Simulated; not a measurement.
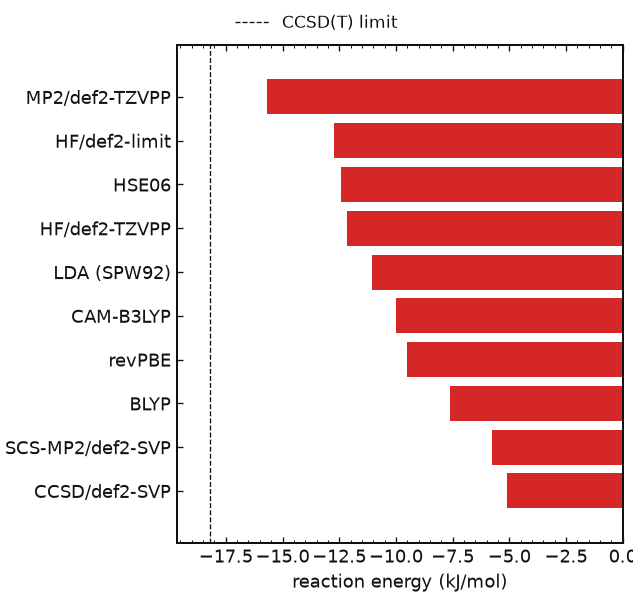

Electronic reaction energy of BHSeF₂ (FB(F)[SeH]) + Si₂H₅OF (F[SiH2]O[SiH3]) → Si₂H₅SeOF (F[SiH]([SeH])O[SiH3]) + BHF₂ (FBF) (SMILES in brackets) at several levels (functionals in def2-TZVPP unless a basis is named), isolated molecules at PBE0-D4 triple-zeta geometries, minima by their frequencies, no zero-point or thermal terms. The line is frozen-core CCSD(T) at the basis limit (MP2 extrapolated from triple and quadruple zeta, plus CCSD(T) less MP2 in a smaller set). The distance of MP2/def2-TZVPP, SCS-MP2/def2-SVP and CCSD/def2-SVP to the limit includes basis error. The limit lies 5.1 kJ/mol from CCSD(T)/def2-TZVPP, so the line itself is uncertain by a part of that.

What do zero-point energy and temperature add?

Zero-point change 0.3 kJ/mol; at 298.15 K and 1 bar the CCSD(T) limit plus thermal terms gives an enthalpy of reaction of −16.2 and a free energy of −15.6 kJ/mol (harmonic PBE0-D4 modes, ideal gas).

Which level comes closest to the line (CCSD(T) limit), and which misses most?

Closest MP2/def2-TZVPP (−15.7 kJ/mol), against −18.2 kJ/mol; farthest CCSD/def2-SVP (−5.1 kJ/mol).

Note: no scalar relativity up to krypton; outer-core shells are correlated without core-valence functions, which makes the correlated values less sure; one conformer of each flexible molecule.
